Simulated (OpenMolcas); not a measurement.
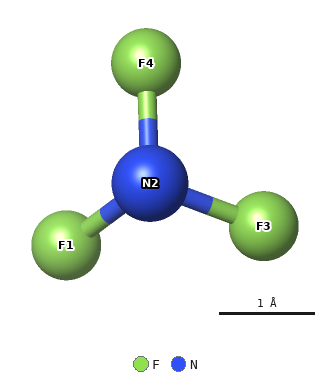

Figure 1. The starting structure (ball-and-stick view, seen at a tilt; atoms are numbered from 1 in the order of the input).

# Run report: NF3, geometry relaxation (part 1 of 4)

- system: NF3, SMILES FN(F)F
- method: CASSCF/STO-3G (OpenMolcas 26.06)

The geometry comes from this level: PBE0-D4/def2-TZVP.

Output:
```
--- Start Module: gateway ---

                                              &GATEWAY

                       available to each process: 1.9 GB of memory, 1 thread

++    Symmetry information:
      ---------------------

                    Character Table for C1

                             E
                    a        1  x, y, xy, Rz, z, xz, Ry, yz, Rx, I
--

++    Basis set information:
      ----------------------

      Basis set label: F.STO-3G.........

      Electronic valence basis set:
      ------------------
      Associated Effective Charge   9.000000 au
      Associated Actual Charge      9.000000 au
      Nuclear Model: Point charge

      Shell  nPrim  nBasis  Cartesian Spherical Contaminant
         s       6       2        X
         p       3       1        X

      Basis set label: N.STO-3G.........

      Electronic valence basis set:
      ------------------
      Associated Effective Charge   7.000000 au
      Associated Actual Charge      7.000000 au
      Nuclear Model: Point charge

      Shell  nPrim  nBasis  Cartesian Spherical Contaminant
         s       6       2        X
         p       3       1        X

      Basis set label: F.STO-3G.........

      Electronic valence basis set:
      ------------------
      Associated Effective Charge   9.000000 au
      Associated Actual Charge      9.000000 au
      Nuclear Model: Point charge

      Shell  nPrim  nBasis  Cartesian Spherical Contaminant
         s       6       2        X
         p       3       1        X
--

++    Molecular structure info:
      -------------------------

                    ************************************************
                    **** Cartesian Coordinates / bohr, angstrom ****
                    ************************************************

     Center  Label                x              y              z                     x              y              z
        1      F1               1.160311       0.000643       2.016205              0.614010       0.000340       1.066930
        2      N2               0.667867      -0.140123      -0.503140              0.353420      -0.074150      -0.266250
        3      F3              -1.202395      -1.901990      -0.590048             -0.636280      -1.006490      -0.312240
        4      F4              -0.625783       2.041490      -0.923018             -0.331150       1.080310      -0.488440

                    ***************************************
                    *    InterNuclear Distances / bohr    *
                    ***************************************

               1 F1            2 N2            3 F3            4 F4
    1 F1       0.000000
    2 N2       2.570878        0.000000
    3 F3       3.999368        2.570916        0.000000
    4 F4       3.999278        2.570849        3.999299        0.000000

                    *******************************************
                    *    InterNuclear Distances / angstrom    *
                    *******************************************

               1 F1            2 N2            3 F3            4 F4
    1 F1       0.000000
    2 N2       1.360450        0.000000
    3 F3       2.116375        1.360470        0.000000
    4 F4       2.116327        1.360435        2.116338        0.000000

                    **************************************
                    *    Valence Bond Angles / degree    *
                    **************************************
                          Atom centers                 Phi
                      1 F1       2 N2       3 F3       102.12
                      1 F1       2 N2       4 F4       102.12
                      3 F3       2 N2       4 F4       102.12
--

            Nuclear Potential Energy            134.27605955 au

--- Stop Module: gateway /rc=_RC_ALL_IS_WELL_ ---

>>> COPY step2.RasOrb step7.RasOrb

>>> EXPORT MOLCAS_MAXITER = 40

--- Start Module: seward ---

                                              &SEWARD

                       available to each process: 1.9 GB of memory, 1 thread

               SEWARD will generate:
                  Multipole Moment integrals up to order  2
                  Kinetic Energy integrals
                  Nuclear Attraction integrals (point charge)
                  One-Electron Hamiltonian integrals
                  Velocity integrals
                  Orbital angular momentum around ( -0.0470   0.0099   0.0354 )
                  Velocity quadrupole around ( -0.0470   0.0099   0.0354 )
                  RI decomposed two-electron repulsion integrals stored Cholesky style
                   - acCD auxiliary basis
                   - CD Threshold:   1.00E-04

                   Integrals are discarded if absolute value <: 1.00E-14
                   Integral cutoff threshold is set to       <: 1.00E-16

            Nuclear Potential Energy            134.27605955 au

      Basis set specifications :
      Symmetry species         a
      Basis functions           20

--- Stop Module: seward /rc=_RC_ALL_IS_WELL_ ---

--- Start Module: rasscf ---

                                              &RASSCF

                       available to each process: 1.9 GB of memory, 1 thread

      Header of the ONEINT file:
      --------------------------

      OrdInt status: non-squared

      Cartesian coordinates in angstrom:
      -----------------------------------------------------
      No.  Label        X            Y            Z
      -----------------------------------------------------
       1   F1         0.61401000   0.00034000   1.06693000
       2   N2         0.35342000  -0.07415000  -0.26625000
       3   F3        -0.63628000  -1.00649000  -0.31224000
       4   F4        -0.33115000   1.08031000  -0.48844000
      -----------------------------------------------------
      Nuclear repulsion energy =  134.27605955

++    Wave function specifications:
      -----------------------------

      Number of closed shell electrons          30
      Number of electrons in active shells       4
      Max number of holes in RAS1 space          0
      Max nr of electrons in RAS3 space          0
      Number of inactive orbitals               15
      Number of active orbitals                  4
      Number of secondary orbitals               1
      Spin quantum number                      0.0
      State symmetry                             1
--

++    Orbital specifications:
      -----------------------

      Symmetry species                           1
                                                 a
      Frozen orbitals                            0
      Inactive orbitals                         15
      Active orbitals                            4
      RAS1 orbitals                              0
      RAS2 orbitals                              4
      RAS3 orbitals                              0
      Secondary orbitals                         1
      Deleted orbitals                           0
      Number of basis functions                 20
--

++    CI expansion specifications:
      ----------------------------

      Number of CSFs                            20
      Number of spin combinations               21
      Number of determinants                    36
      Number of root(s) required                 1
      Root chosen for geometry opt.              1
      CI root used                               1

      highest root included in the CI            1
      max. size of the explicit Hamiltonian     20
--

++    Optimization specifications:
      ----------------------------

      RASSCF algorithm: LK RI/DF
      Maximum number of macro iterations       200
      Maximum number of SX iterations          100
      Threshold for RASSCF energy            1.000E-08
      Threshold for max MO rotation          1.000E-01
      Threshold for max BLB element          1.000E-04
      Level shift parameter                  5.000E-01
      Make Quasi-Newton update
--

      The MO-coefficients are taken from the file:
      step7.RasOrb
      Title: RASSCF average (pseudo-natural) orbitals

      Total molecular charge    0.00

      ************************************************************************************************************************
      *                                            Wave function control section                                             *
      ************************************************************************************************************************

                                         RASSCF iterations: Energy and convergence statistics
                                         ----------------------------------------------------

          iter iter root      energy       change     param      element    value   shift minimum  type update hh:mm:ss
 Nr of preliminary CI iterations:   1
        1   1   12    1  -347.76526448    0.00E+00  -2.94E-01*   8  19 1 -5.73E-02*  0.00   0.00    SX    NO    0:00:00
        2   1   25    1  -347.77873792   -1.35E-02* -2.35E-01*  10  19 1 -1.34E-02*  0.00   0.00    SX    NO    0:00:00
        3   1   10    1  -347.79437535   -1.56E-02* -1.14E-01*   8  19 1 -1.26E-02*  0.00   0.00    SX    NO    0:00:00
        4   1   10    1  -347.80089078   -6.52E-03*  6.26E-02    8  17 1  6.27E-03*  0.00   0.00    SX    NO    0:00:00
        5   1    9    1  -347.80307659   -2.19E-03*  5.98E-02   15  19 1 -4.97E-03*  0.00   2.23    LS   YES    0:00:00
        6   1    8    1  -347.80406414   -9.88E-04* -2.89E-02   15  19 1 -9.90E-03*  0.00   1.36    QN   YES    0:00:00
        7   1    8    1  -347.80437525   -3.11E-04* -1.82E-02   15  19 1 -6.48E-03*  0.00   1.67    LS   YES    0:00:00
        8   1    8    1  -347.80443567   -6.04E-05*  6.49E-03   15  19 1 -4.31E-03*  0.00   1.08    QN   YES    0:00:00
        9   1    7    1  -347.80448019   -4.45E-05*  2.80E-03   15  19 1 -1.02E-03*  0.00   1.44    LS   YES    0:00:00
       10   1    7    1  -347.80448484   -4.65E-06*  1.58E-03    8  19 1 -8.39E-04*  0.00   1.01    QN   YES    0:00:00
       11   1    7    1  -347.80448721   -2.37E-06*  1.63E-03    8  19 1 -2.86E-04*  0.00   2.04    LS   YES    0:00:00
       12   1    6    1  -347.80448804   -8.31E-07*  9.31E-04    8  19 1  2.86E-04*  0.00   1.00    QN   YES    0:00:00
       13   1    6    1  -347.80448838   -3.36E-07*  6.38E-04    8  19 1  1.14E-04*  0.00   1.69    LS   YES    0:00:00
       14   1    6    1  -347.80448844   -6.45E-08* -2.56E-04   11  19 1  6.71E-05   0.00   0.98    QN   YES    0:00:00
       15   1    5    1  -347.80448847   -3.22E-08* -1.10E-04   11  19 1  2.93E-05   0.00   1.25    QN   YES    0:00:00
       16   1    5    1  -347.80448848   -6.19E-09   6.47E-05   11  19 1  8.77E-06   0.00   1.38    QN   YES    0:00:00
      Convergence after 16 iterations
       17   1    5    1  -347.80448846    1.93E-08*  6.47E-05    9  20 1 -4.13E-06   0.00   1.38    QN   YES    0:00:00

      ************************************************************************************************************************
                                                      Wave function printout:
                       occupation of active orbitals, and spin coupling of open shells (u,d: Spin up or down)
      ************************************************************************************************************************

      Note: transformation to natural orbitals
      has been made, which may change the order of the CSFs.

      printout of CI-coefficients larger than  0.05 for root  1
      energy=    -347.804488
      conf/sym  1111     Coeff  Weight
             1  2200  -0.97666 0.95386
             8  2002   0.09287 0.00862
            10  udud   0.14300 0.02045
            12  0220   0.09517 0.00906
            14  0202   0.07048 0.00497

      Natural orbitals and occupation numbers for root  1
      sym 1:   1.950210   1.956388   0.044521   0.048881

      ************************************************************************************************************************
      *                                                    Final results                                                     *
      ************************************************************************************************************************

++    Final optimization conditions:
      ------------------------------

      Average CI energy                            -347.80448846
      RASSCF energy for state  1                   -347.80448846
      Super-CI energy                                -0.00000000
      RASSCF energy change                            0.00000002
      Max change in MO coefficients              -5.835E-05
      Max non-diagonal density matrix element     6.471E-05
      Maximum BLB matrix element                 -4.125E-06
      (orbital pair   9,  20 in symmetry   1)
      Norm of electronic gradient            1.134E-05
--

      Final state energy(ies):
      ------------------------

::    RASSCF root number  1 Total energy:   -347.80448846
      Von Neumann Entropy (Root   1) =  0.31964

      Mulliken population analysis for root number:  1
      -----------------------------------------------

++    Molecular charges:
      ------------------

      Mulliken charges per centre
      ---------------------------

                F1      N2      F3      F4
      Total    9.0690  6.8318  9.0496  9.0496

      N-E     -0.0690  0.1682 -0.0496 -0.0496

      Total electronic charge=   34.000000

      Total            charge=   -0.000000
--

      Expectation values of various properties for root number:  1
      -----------------------------------------------------------

++    Molecular properties:
      ---------------------

      Charge (e):
                      =   -0.0000
      Dipole Moment (debye):
      Origin of the operator (angstrom)=   -0.0249    0.0052    0.0187
                   X= -4.2269E-01               Y=  7.7316E-02               Z=  1.8364E-01           Total=  4.6730E-01
      Quadrupole Moment (debye*angstrom):
      Origin of the operator (angstrom)=   -0.0249    0.0052    0.0187
                  XX= -1.7527E+01              XY=  6.1089E-02              XZ=  1.5886E-01              YY= -1.7214E+01
                  YZ= -5.2446E-02              ZZ= -1.7547E+01
      In traceless form (debye*angstrom)
                  XX= -1.4630E-01              XY=  9.1633E-02              XZ=  2.3828E-01              YY=  3.2254E-01
                  YZ= -7.8669E-02              ZZ= -1.7624E-01
--

      Average orbitals are written to the RASORB file
      Natural orbitals for root   1 are written to the RASORB.1 file
      Spin density orbitals for root   1 are written to the SPDORB.1 file

--- Stop Module: rasscf /rc=_RC_ALL_IS_WELL_ ---
--- Module rasscf spent 1 second ---

--- Start Module: slapaf ---

                                              &SLAPAF

                       available to each process: 1.9 GB of memory, 1 thread

--- Stop Module: slapaf /rc=_RC_INVOKED_OTHER_MODULE_ ---

--- Start Module: alaska ---

                                              &ALASKA

                       available to each process: 1.9 GB of memory, 1 thread

                     Threshold for contributions to the gradient: 1.000E-07

                    ********************************************
                    * Symmetry Adapted Cartesian Displacements *
                    ********************************************

           Irreducible representation : a
           Basis function(s) of irrep: x, y, xy, Rz, z, xz, Ry, yz, Rx, I
```

Timing: the OpenMolcas run behind this (4 atoms in its input) needed 19 s on one thread of AMD EPYC 7R43 (Zen 3). The command was `pymolcas step7.inp > step7.log`. The host was shared, so the time is rough.
